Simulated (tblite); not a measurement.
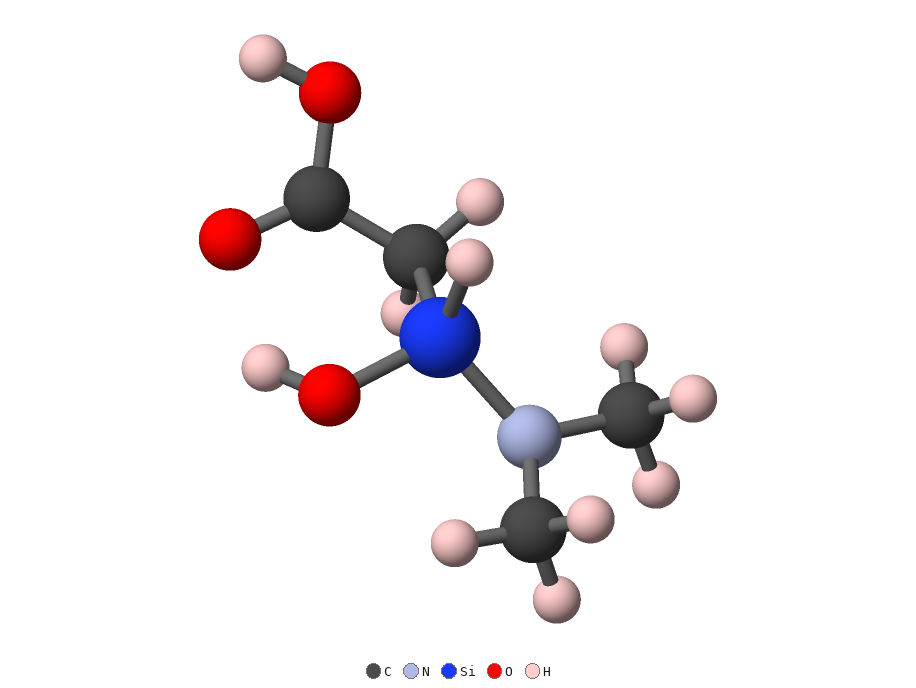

Figure made from data computed with tblite.

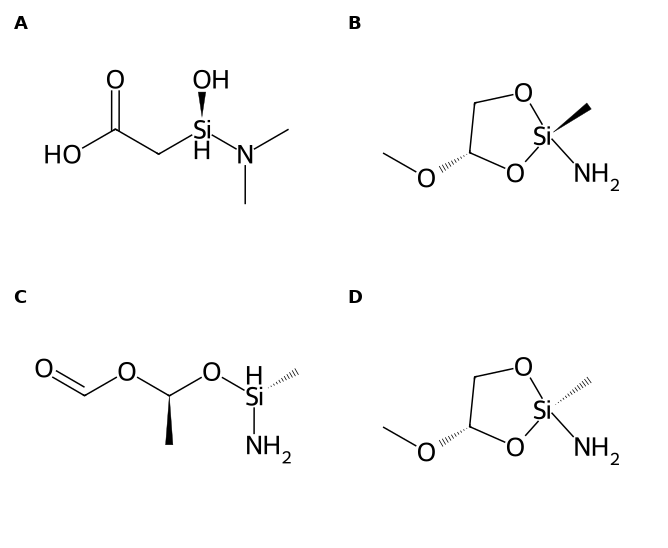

Which structural formula matches the 3D model?

A, `CN(C)[Si@H](O)CC(=O)O`.

Timing: 4 timed runs behind this (inputs of 20 atoms) took 0.87 to 0.89 s of wall time each, on one thread of Arm Neoverse V1. The hosts were shared with other jobs, which can slow a run.
